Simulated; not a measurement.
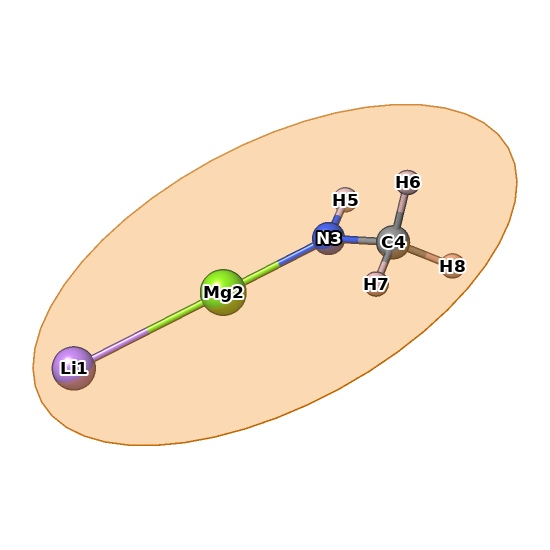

A disc through the centre of mass is drawn in. Atoms fade into the background with distance from the viewer. The geometry was computed by an optimisation with PBE-D4/def2-SVP. No frequency run is at hand to confirm it as a minimum.

**Is the plane of the disc a mirror plane of the structure?**

Yes. The reflection leaves Li1, Mg2, N3, C4, H5, H7 in place and moves H6 ↔ H8. The point group is Cs.

The run behind this (8 atoms in its input) took 15 s on 2 threads of Arm Neoverse V2. The host was shared, so the time is rough. The program was a development build.
